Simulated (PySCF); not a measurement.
The calculation's input:

```
{"job": {"kind": "nmr", "xc": "PBE0", "basis": "pcSseg-1"}, "charge": 0, "multiplicity": 1}
C     -1.758014     2.627789    -0.721447
C     -1.236900     1.561623    -0.118850
C     -1.603725     0.207586    -0.453516
C     -1.109538    -0.914266     0.089475
C     -1.581186    -2.260197    -0.369026
C     -0.054703    -0.949889     1.142136
Si     1.702855    -1.009456     0.377062
C      1.991116     0.526858    -0.668173
C      3.076406     1.283579    -0.618105
H     -1.468460     3.631018    -0.459941
H     -2.493669     2.530450    -1.503577
H     -0.495141     1.701986     0.655739
H     -2.361444     0.118196    -1.222996
H     -2.106095    -2.770762     0.439451
H     -2.254634    -2.178624    -1.218549
H     -0.731062    -2.880569    -0.650985
H     -0.130886    -0.085778     1.800704
H     -0.191247    -1.837908     1.760099
H      2.679472    -1.092262     1.469409
H      1.816134    -2.203685    -0.473967
H      1.207378     0.802751    -1.364705
H      3.890501     1.062968     0.054056
H      3.208090     2.155575    -1.241530
```

Run with:

```sh
OMP_NUM_THREADS=1 python probes_run.py task.json out
```

Geometry: GFN2-xTB.

Computed with PBE0/pcSseg-1, SCF density, gas phase, non-relativistic in PySCF.

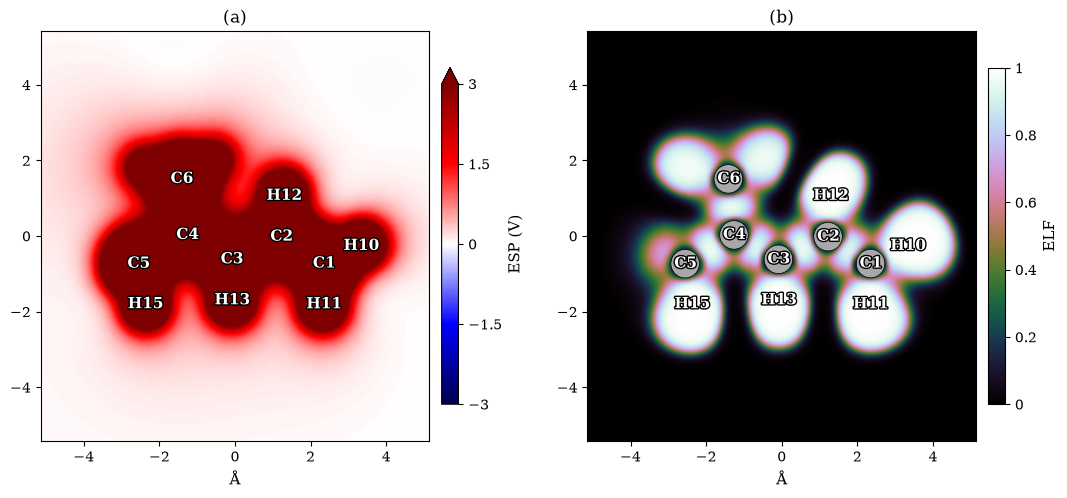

C8H14Si (SMILES C=C/C=C(/C)C[SiH2]C=C). (a) molecular electrostatic potential; (b) ELF on the plane of atoms C2, C1 and H11. Grey discs cover the atomic cores in the ELF map.

> Read the bonding off the picture.

Atoms in the plane: C and H. C–C (1.33 Å): the ELF peaks at about 0.95 between the atoms: a multiple bond. C–H (1.08 Å): the ELF climbs to about 1 towards the hydrogen, as it does in any bond to H; an ordinary covalent bond to hydrogen. C–C (1.44 Å): the ELF peaks at about 0.95 between the atoms: localised, covalent bonding. C–C (1.49 Å): the ELF peaks at about 0.95 between the atoms; localised, covalent bonding. The potential has no marked negative region in this plane.

The PBE0/pcSseg-1 NMR shielding run behind this (23 atoms in its input) took 45 s of wall time on one thread of Intel Xeon 6975P-C, with a peak memory of 1 GiB. The host was shared with other jobs, which can slow a run.
